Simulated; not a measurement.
## Electronic structure of NH$_{3}$···GeH$_{3}$ (doublet) in real space

```xyz
8

H    -1.4216    0.8199   -0.6231
N    -1.7829    0.1751    0.0931
Ge    1.1823    0.0013   -0.2517
H    -1.5474   -0.7865   -0.1836
H    -1.3255    0.3882    0.9886
H     1.0937   -1.5432   -0.1025
H     2.4437    0.3499   -1.0949
H     1.3578    0.5952    1.1741
```

Level of theory: UKS LDA/def2-SVP.

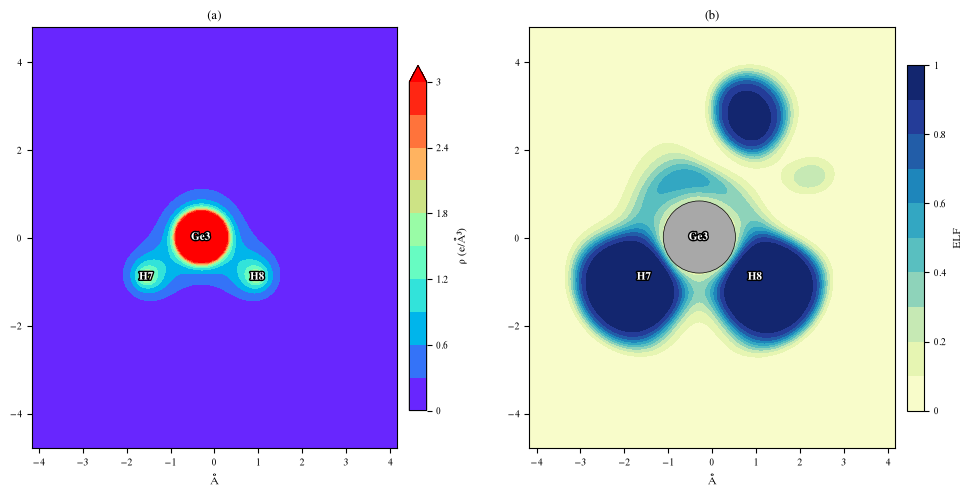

Figure 1. (a) electron density; (b) electron localisation function on the plane of atoms H7, Ge3 and H8. Grey discs cover the atomic cores in the ELF map.

Interpret the plot.

Answer.
- The plane passes through Ge and H nuclei.
- Ge–H (1.56 Å): ρ at the midpoint is about 1 e/Å³; the ELF climbs to about 1 towards the hydrogen.

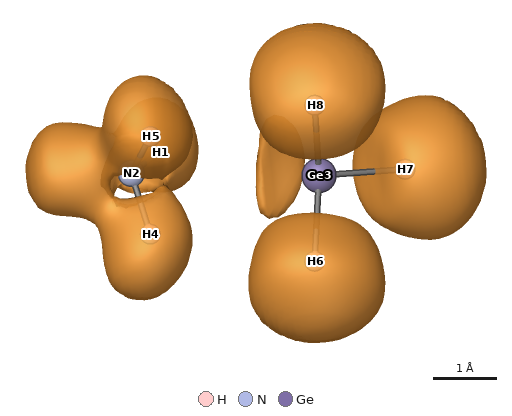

Figure 2. Isosurface of the electron localisation function at 0.75 (orange), seen across its widest extent. Only the valence region is drawn (cores and ρ < 0.01 e/Å³ removed).

Identify the bonds, lone pairs and shells in this picture.

Answer. At this value the surface marks out three regions around hydrogen nuclei, one lobe on Ge, pointing away from the bonds (non-bonding electrons) and one joined region spread over several atoms (H, N), in which their bonds and any lone pairs are merged. Profiles from the grid: Ge3···N2 (2.99 Å): the ELF dips to about 0.15 between them. N–H (1.03 Å): the ELF climbs to about 1 towards the hydrogen: an ordinary covalent bond to hydrogen.

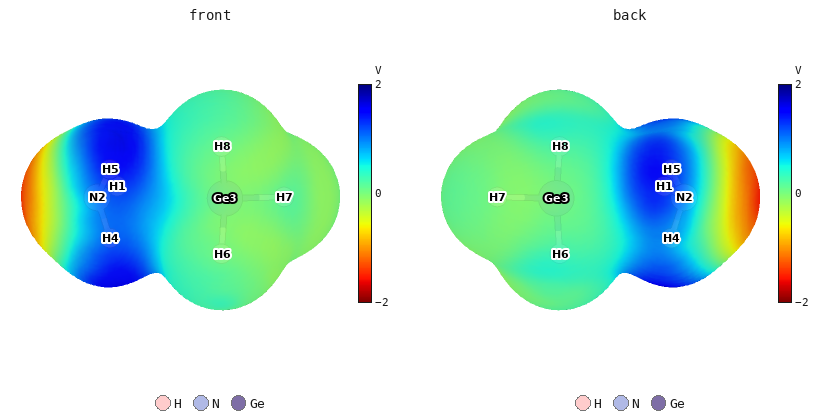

Figure 3. The molecular electrostatic potential painted on the density surface at 0.002 e/bohr³, seen from the front and from behind; the colour scale runs from red (negative) to blue (positive).

Which sites attract a positive test charge, and which a negative one?

Answer. A positive charge is drawn to the negative regions and a negative charge to the positive ones. The most negative region (about −1.5 V) lies over N2, the most positive (about +1.6 V) over H4 and H5. N2 is a likely acceptor of a hydrogen bond.

Cost: the LDA/def2-SVP relaxation behind this (8 atoms in its input) needed 20 s of wall time on 2 threads of Intel Xeon Platinum 8259CL (Skylake/Cascade Lake), with a peak memory of 0.18 GiB. Command: `dft run input.yaml --threads 2 --pin off --max-ram 3072MiB --backend cpu --events-out ev --progress --plain --runs-dir out`. The host was shared, so the time is rough. The program was a development build.
